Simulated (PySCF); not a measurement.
AcS (doublet)

```xyz
2

Ac    0.0000    0.0000   -0.3077
S     0.0000    0.0000    2.1853
```

Theory: PySCF, PBE0/ANO-RCC-VDZP, spin-free X2C-1e, Gaussian nucleus, at a bond length of 2.493 Å.

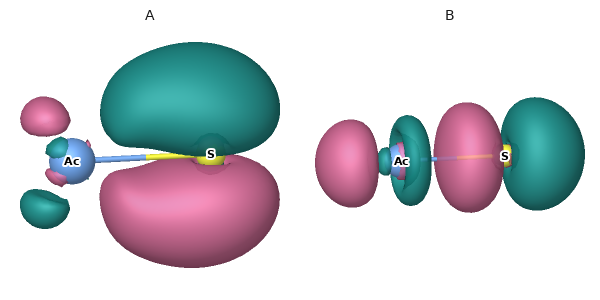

Figure 1. Two frontier β-spin orbitals, each drawn at the value that holds 80 % of its norm (teal and pink are the two phases), in no order; of a degenerate pair one member is drawn.

### Label each orbital by symmetry, say whether it is occupied, and order them by energy.

Orbital B: σ, occupied in this spin, −6.19 eV; mainly on S (75 %).
Orbital A: π, occupied in this spin, −6.04 eV; mainly on S (75 %).

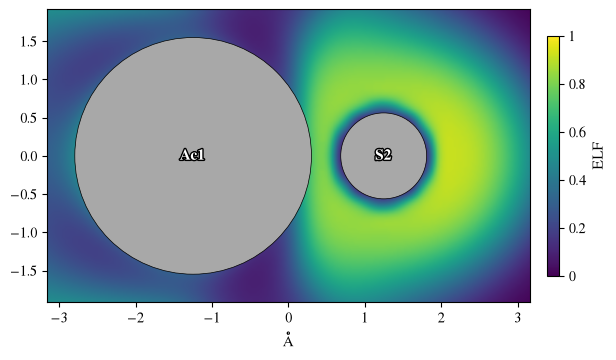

Figure 2. Electron localisation function on a plane that holds the molecular axis. Grey discs cover the atomic cores.

### What do the fields say about this system?

Atoms in the plane: Ac and S. Ac–S (2.49 Å): the ELF peaks at about 0.80 in the valence shell of S, 0.8 Å from its nucleus, and is about 0.40 at the midpoint.

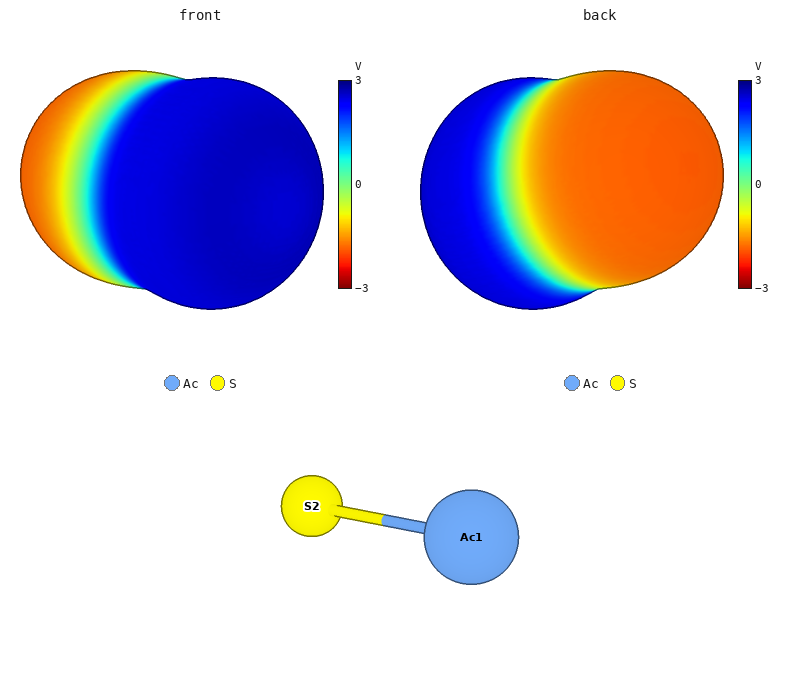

Figure 3. The electrostatic potential painted on the density surface at 0.002 e/bohr³, seen from the front and from behind; the colour scale runs from red (negative) to blue (positive). The bare structure is drawn below in the same view.

### Describe the electrostatic potential map.

The most negative region (about −1.9 V) lies over S2, the most positive (about +2.7 V) over Ac1.
